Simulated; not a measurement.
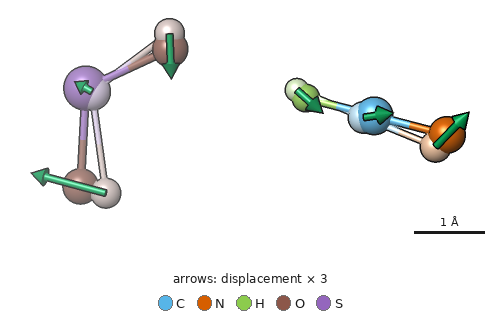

This is a relaxation of CHNO₂S. The starting structure is drawn faded, the final one solid; green arrows show the displacements, magnified 3 times. The two geometries are superimposed by the best rigid fit.

Style: ball-and-stick. Shown from a free direction.

The calculation used RKS PBE0-D4/def2-TZVP. Settings: force threshold 0.005 eV/Å; at most 200 steps.

Which element moves most?

Oxygen: up to 0.40 Å, against 0.25 Å for nitrogen.

What happened in the run?

An O atom moves most after the best rigid fit: 0.40 Å. Largest moves by element: O 0.40 Å, N 0.25 Å, H 0.18 Å, C 0.16 Å, S 0.10 Å. Some distances before and after: O–S 1.489 → 1.435 Å, C–N 1.168 → 1.146 Å, C–H 1.094 → 1.073 Å. The energy falls by 4.82 kcal/mol in 13 accepted moves (14 points after the start). Largest force component: 3 eV/Å at the start, 0.0038 eV/Å at the end. The line search rejected the trial step at point 2 of the run, counted from 0. Cost: 11 s on 4 threads of AMD EPYC 9R45 96-Core, with other jobs on the host.
